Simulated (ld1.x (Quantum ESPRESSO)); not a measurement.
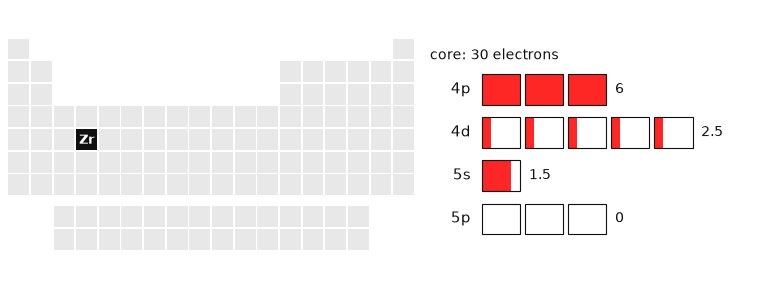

Left, the place of zirconium in the periodic table; right, the valence shells of the reference configuration: a box for each of the 2l + 1 orbitals, shaded by the share of the shell that is filled, with the electron count at the right.

# Pseudopotential generation, with input and output: Zr

- system: zirconium (Zr, Z = 40), core [Ar] 3d10 4s2, reference valence 4p6 4d2.5 5s1.5 5p0, valence charge 10.
- method: PAW potential, LDA (PZ), scalar-relativistic, made with ld1.x (Quantum ESPRESSO) 7.5

Input:
```
 &input
   title='Zr', zed=40., rel=1, dft='PZ', iswitch=3,
   config='[Kr] 4d2.5 4f-2 5s1.5 5p0',
   nld=4, rlderiv=3.00, eminld=-4.0, emaxld=5.0, deld=0.02
 /
 &inputp
   pseudotype=3, lpaw=.true., tm=.true., lloc=-1, rcloc=2.55,
   nlcc=.false.,
   which_augfun='GAUSS', rmatch_augfun=2.05,
   file_pseudopw='Zr.UPF', file_wfcaegen='ae.wfc', file_wfcncgen='nc.wfc', file_beta='beta', file_chi='chi', file_wfcusgen='us.wfc'
 /
7
5S  1  0   1.50   0.00  2.50  2.75  0.0
5S  1  0   0.00   0.90  2.50  2.75  0.0
4P  2  1   6.00   0.00  2.20  2.40  0.0
5P  3  1   0.00   0.00  2.20  2.40  0.0
4D  3  2   2.50   0.00  2.15  2.65  0.0
4D  3  2   0.00   1.50  2.15  2.65  0.0
4F  4  3  -2.00   0.30  2.60  2.75  0.0
 &test
   configts(1)='4p6 4d2.5 5s1.5 5p0'
 /
```

Run as:
```bash
ld1.x < Zr.in > Zr.out
```

Log:
```
     Program LD1 v.7.5

     !!!!!!!!!!!!!!!!!!! WARNING !!!!!!!!!!!!!!!!!!!!!!!
     Message from routine ld1_readin:
     US requires at least two energies per channel 4F
     !!!!!!!!!!!!!!!!!!!!!!!!!!!!!!!!!!!!!!!!!!!!!!!!!!!
     --------------------------- All-electron run ----------------------------

     Zr
     scalar relativistic calculation

     atomic number is 40.00
     dft =PZ   lsd =0 sic =0 latt =0  beta=0.20 tr2=1.0E-14
     Exchange-correlation= PZ
                           (   1   1   0   0   0   0   0)
     mesh =1225 r(mesh) = 100.59681 a.u. xmin = -7.00 dx = 0.01250
     1 Ry =  13.60569312 eV, c = 137.03599908

     n l     nl                  e(Ry)          e(Ha)          e(eV)
     1 0     1S 1( 2.00)     -1308.1302      -654.0651    -17798.0175
     2 0     2S 1( 2.00)      -181.2179       -90.6089     -2465.5946
     2 1     2P 1( 6.00)      -161.7233       -80.8616     -2200.3571
     3 0     3S 1( 2.00)       -29.5797       -14.7898      -402.4519
     3 1     3P 1( 6.00)       -23.2295       -11.6148      -316.0537
     4 0     4S 1( 2.00)        -3.9256        -1.9628       -53.4102
     4 1     4P 1( 6.00)        -2.3125        -1.1563       -31.4634
     3 2     3D 1(10.00)       -12.7706        -6.3853      -173.7528
     4 2     4D 1( 2.50)        -0.2246        -0.1123        -3.0553
     5 0     5S 1( 1.50)        -0.3155        -0.1578        -4.2932
     5 1     5P 1( 0.00)        -0.1027        -0.0514        -1.3979

     final scf error:  4.8E-15 reached in  48 iterations

     Etot =   -7189.154008 Ry,   -3594.577004 Ha,  -97813.423252 eV

     Ekin =    7389.775963 Ry,    3694.887981 Ha,  100543.023996 eV
     Encl =  -17321.701817 Ry,   -8660.850909 Ha, -235673.759292 eV
     Eh   =    2962.685985 Ry,    1481.342993 Ha,   40309.396335 eV
     Exc  =    -219.914139 Ry,    -109.957070 Ha,   -2992.084291 eV

     normalization and overlap integrals

     s(1S/1S) =  1.000000  <r> =   0.0371  <r2> =    0.0019  r(max) =   0.0241
     s(2S/2S) =  1.000000  <r> =   0.1628  <r2> =    0.0312  r(max) =   0.1368
     s(2P/2P) =  1.000000  <r> =   0.1418  <r2> =    0.0246  r(max) =   0.1093
     s(3S/3S) =  1.000000  <r> =   0.4594  <r2> =    0.2420  r(max) =   0.4111
     s(3P/3P) =  1.000000  <r> =   0.4628  <r2> =    0.2497  r(max) =   0.4010
     s(4S/4S) =  1.000000  <r> =   1.2138  <r2> =    1.6738  r(max) =   1.0764
     s(4P/4P) =  1.000000  <r> =   1.3740  <r2> =    2.1729  r(max) =   1.1748
     s(3D/3D) =  1.000000  <r> =   0.4528  <r2> =    0.2482  r(max) =   0.3451
     s(4D/4D) =  1.000000  <r> =   2.4004  <r2> =    7.3071  r(max) =   1.6260
     s(5S/5S) =  1.000000  <r> =   3.7741  <r2> =   16.3020  r(max) =   3.1538
     s(5P/5P) =  1.000000  <r> =   5.2504  <r2> =   32.0572  r(max) =   4.2572

     ------------------------ End of All-electron run ------------------------

     --------------------- Generating PAW atomic setup --------------------

      Generating local potential from pseudized AE potential:
      Matching radius rcloc =   2.5500

      Local pseudo, rcloc= 2.550 Estimated cut-off energy=     3.79 Ry

      Computing core charge for PAW:

       r > 0.85 : true rho core
       r < 0.85 : rho core = a sin(br)/r    a=  14.88  b=   3.06

      Integrated core pseudo-charge :   6.75
      Wfc-us  5S rcutus= 2.749  Estimated cut-off energy=    16.00 Ry
      Wfc-us  5S rcutus= 2.749  Estimated cut-off energy=     7.28 Ry
      Wfc-us  4P rcutus= 2.426  Estimated cut-off energy=    14.69 Ry
      Wfc-us  5P rcutus= 2.426  Estimated cut-off energy=    27.63 Ry
      Wfc-us  4D rcutus= 2.681  Estimated cut-off energy=    16.01 Ry
      Wfc-us  4D rcutus= 2.681  Estimated cut-off energy=    29.77 Ry
      Wfc-us  4F rcutus= 2.749  Estimated cut-off energy=    18.80 Ry

     Required augmentation: GAUSS   radius:    2.050000
     Message from routine us2paw:
     GAUSS augmentation functions are ususally harder than BESSEL; use BESSEL instead unless you have discontinuity in local potential

     Estimated PAW energy = -268.600479 Ryd

     The PAW screened D coefficients
     1.09607    -0.57498     0.00000     0.00000     0.00000     0.00000
     0.00000
    -0.57498     0.44268     0.00000     0.00000     0.00000     0.00000
     0.00000
     0.00000     0.00000    -1.70121    -0.09712     0.00000     0.00000
     0.00000
     0.00000     0.00000    -0.09712    -0.35916     0.00000     0.00000
     0.00000
     0.00000     0.00000     0.00000     0.00000    -0.38276    -0.31687
     0.00000
     0.00000     0.00000     0.00000     0.00000    -0.31687    -1.86052
     0.00000
     0.00000     0.00000     0.00000     0.00000     0.00000     0.00000
    -0.02976

     The PAW descreened D coefficients (US)
    -1.46424     0.34074     0.00000     0.00000     0.00000     0.00000
     0.00000
     0.34074     0.25283     0.00000     0.00000     0.00000     0.00000
     0.00000
     0.00000     0.00000     0.66802    -0.72356     0.00000     0.00000
     0.00000
     0.00000     0.00000    -0.72356    -1.11580     0.00000     0.00000
     0.00000
     0.00000     0.00000     0.00000     0.00000     0.87128    -0.65579
     0.00000
     0.00000     0.00000     0.00000     0.00000    -0.65579    -3.87810
     0.00000
     0.00000     0.00000     0.00000     0.00000     0.00000     0.00000
     0.00138

     ------------------- End of pseudopotential generation -------------------

     --------------------------- All-electron run ----------------------------

     Zr
     scalar relativistic calculation

     atomic number is 40.00
     dft = SLA  PZ   NOGX NOGC   lsd =0 sic =0 latt =0  beta=0.20 tr2=1.0E-14
     Exchange-correlation=  SLA  PZ   NOGX NOGC
                           (   1   1   0   0   0   0   0)
     mesh =1225 r(mesh) = 100.59681 a.u. xmin = -7.00 dx = 0.01250
     1 Ry =  13.60569312 eV, c = 137.03599908

     n l     nl                  e(Ry)          e(Ha)          e(eV)
     1 0     1S 1( 2.00)     -1308.1302      -654.0651    -17798.0175
     2 0     2S 1( 2.00)      -181.2179       -90.6089     -2465.5946
     2 1     2P 1( 6.00)      -161.7233       -80.8616     -2200.3571
     3 0     3S 1( 2.00)       -29.5797       -14.7898      -402.4519
     3 1     3P 1( 6.00)       -23.2295       -11.6148      -316.0537
     4 0     4S 1( 2.00)        -3.9256        -1.9628       -53.4102
     4 1     4P 1( 6.00)        -2.3125        -1.1563       -31.4634
     3 2     3D 1(10.00)       -12.7706        -6.3853      -173.7528
     4 2     4D 1( 2.50)        -0.2246        -0.1123        -3.0553
     5 0     5S 1( 1.50)        -0.3155        -0.1578        -4.2932
     5 1     5P 1( 0.00)        -0.1027        -0.0514        -1.3979

     final scf error:  4.8E-15 reached in  48 iterations

     Etot =   -7189.154008 Ry,   -3594.577004 Ha,  -97813.423252 eV

     Ekin =    7389.775963 Ry,    3694.887981 Ha,  100543.023996 eV
     Encl =  -17321.701817 Ry,   -8660.850909 Ha, -235673.759292 eV
     Eh   =    2962.685985 Ry,    1481.342993 Ha,   40309.396335 eV
     Exc  =    -219.914139 Ry,    -109.957070 Ha,   -2992.084291 eV

     normalization and overlap integrals

     s(1S/1S) =  1.000000  <r> =   0.0371  <r2> =    0.0019  r(max) =   0.0241
     s(2S/2S) =  1.000000  <r> =   0.1628  <r2> =    0.0312  r(max) =   0.1368
     s(2P/2P) =  1.000000  <r> =   0.1418  <r2> =    0.0246  r(max) =   0.1093
     s(3S/3S) =  1.000000  <r> =   0.4594  <r2> =    0.2420  r(max) =   0.4111
     s(3P/3P) =  1.000000  <r> =   0.4628  <r2> =    0.2497  r(max) =   0.4010
     s(4S/4S) =  1.000000  <r> =   1.2138  <r2> =    1.6738  r(max) =   1.0764
     s(4P/4P) =  1.000000  <r> =   1.3740  <r2> =    2.1729  r(max) =   1.1748
     s(3D/3D) =  1.000000  <r> =   0.4528  <r2> =    0.2482  r(max) =   0.3451
     s(4D/4D) =  1.000000  <r> =   2.4004  <r2> =    7.3071  r(max) =   1.6260
     s(5S/5S) =  1.000000  <r> =   3.7741  <r2> =   16.3020  r(max) =   3.1538
     s(5P/5P) =  1.000000  <r> =   5.2504  <r2> =   32.0572  r(max) =   4.2572

     ------------------------ End of All-electron run ------------------------

     Computing logarithmic derivative in   2.98139

       Warning: n=1, l=0 expected 0 nodes, found 1
       Setting wfc to zero for this iteration
       (This warning will only be printed once per wavefunction)

       Zero norm: self consistency problem; state:  3 (l=  0, j=0.0)

       Warning: n=2, l=1 expected 0 nodes, found 1
       Setting wfc to zero for this iteration
       (This warning will only be printed once per wavefunction)

       Zero norm: self consistency problem; state:  1 (l=  1, j=0.0)
       Zero norm: self consistency problem; state:  3 (l=  0, j=0.0)
       Zero norm: self consistency problem; state:  3 (l=  0, j=0.0)
       Zero norm: self consistency problem; state:  3 (l=  0, j=0.0)
       Zero norm: self consistency problem; state:  3 (l=  0, j=0.0)
       Zero norm: self consistency problem; state:  1 (l=  1, j=0.0)

       Warning: n=3, l=2 expected 0 nodes, found 1
       Setting wfc to zero for this iteration
       (This warning will only be printed once per wavefunction)

       Zero norm: self consistency problem; state:  2 (l=  2, j=0.0)

 %%%%%%%%%%%%%%%%%%%%%%%%%%%%%%%%%%%%%%%%%%%%%%%%%%%%%%%%%%%%%%%%%%%%%%%%%%%%%%
     Error in routine new_paw_hamiltonian (1):
     negative rho
 %%%%%%%%%%%%%%%%%%%%%%%%%%%%%%%%%%%%%%%%%%%%%%%%%%%%%%%%%%%%%%%%%%%%%%%%%%%%%%

     stopping ...
```

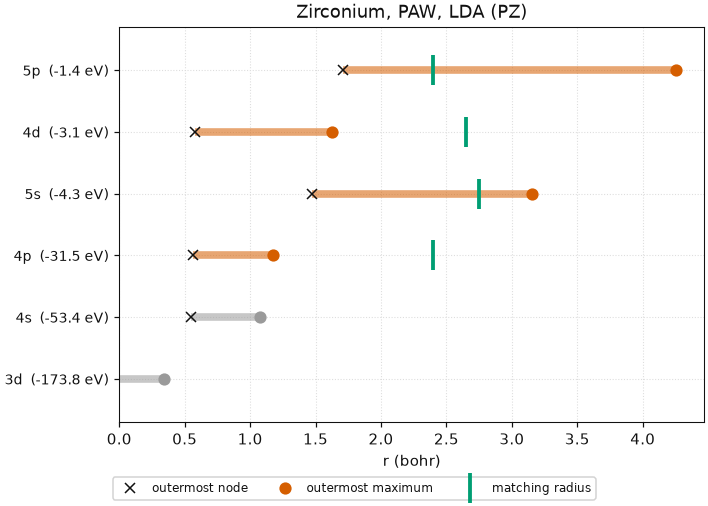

Outer shells of the all-electron reference atom: each bar runs from the outermost node (or the nucleus) to the outermost maximum of u(r); the tick is the radius chosen for the pseudo-wave. Shells without a tick have no pseudo-wave of their own. Levels, nodes and maxima are from ld1.x, scalar-relativistic.

- Radii against the shells: 4p: 2.40 bohr, outside the maximum; 5s: 2.75 bohr, between node and maximum; 4d: 2.65 bohr, outside the maximum; 5p: 2.40 bohr, between node and maximum.

Outcome:

| quantity | value |
| --- | --- |
| outcome | ended with an error |
| hardware | 1 CPU thread, shared host |
| wall time | 1.7 s |

What went wrong:

The generator stopped with the message “new_paw_hamiltonian: negative rho”. In words: the spherical valence density built from the smooth waves and the augmentation charge turned negative at some radius.
